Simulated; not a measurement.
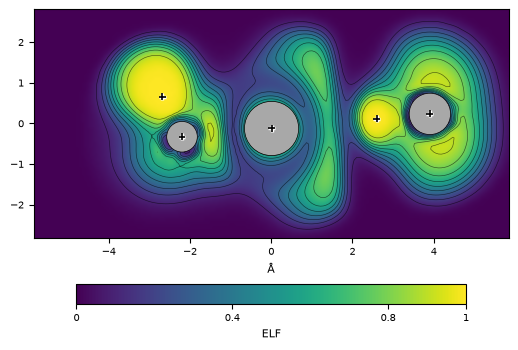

The ELF on a plane through atoms (crosses mark nuclei in the plane; grey discs cover the cores).

Computed with RKS PBE0-D4/def2-TZVPP.

Candidates:
A. CH3In···HCl
B. CH5NOSi
C. AlH4N···CH4

Question: Which candidate gave the map?

Answer: Candidate A: CH3In···HCl on the plane of atoms In1, C4 and H5, which holds In, Cl, H and C. In1···H3 (2.60 Å): the ELF dips to about 0.25 between them. C–In (2.21 Å): the ELF peaks at about 0.90 in the valence shell of C, 0.7 Å from its nucleus, and drops to about 0.20 between the two atoms.

Run times: 3 timed runs behind this (PBE0-D4/def2-TZVPP) took 1.6 to 2 s of wall time each, on 2 to 4 threads of Intel Xeon 6975P-C or Intel Xeon Platinum 8175M. Shared hosts; development build.
